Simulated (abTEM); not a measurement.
# Atom columns of BaSi₂ along [210]: a STEM simulation

BaSi₂ (space group P6/mmm, No. 191); a = 4.192 Å and c = 5.070 Å. Multislice simulation (abTEM) with 200 keV electrons focused to a probe of 21 mrad half-angle, through 29 Å of crystal along [210], with the atoms at rest. The potential is that of free atoms plus the change by bonding from a density by PBE in GPAW (a 450 eV cutoff and 7 × 7 × 5 k-points). The annular bright-field detector collects from 10 to 21 mrad. Columns that are equal by symmetry are averaged. Symbols in the lower left quarter mark the atom columns.

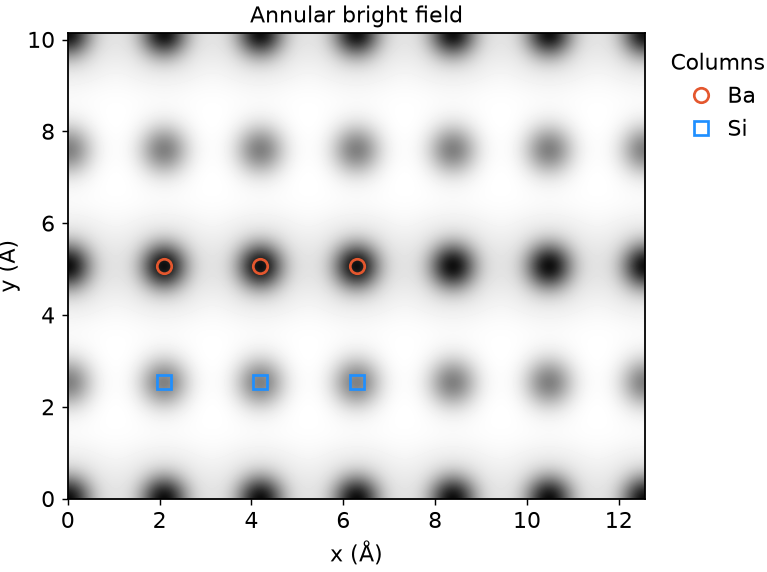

In the annular bright field atoms are dark: the Ba column lies about 40 % under the open gap and Si about 21 %. In the length of one repeat the Si column holds two atoms and the Ba column one.

Whether BaSi₂ takes this structure at room conditions isn't tested here.

Measured cost: 13 s on 1 thread of Arm Neoverse V1, shared host (abTEM, STEM image, BaSi2).
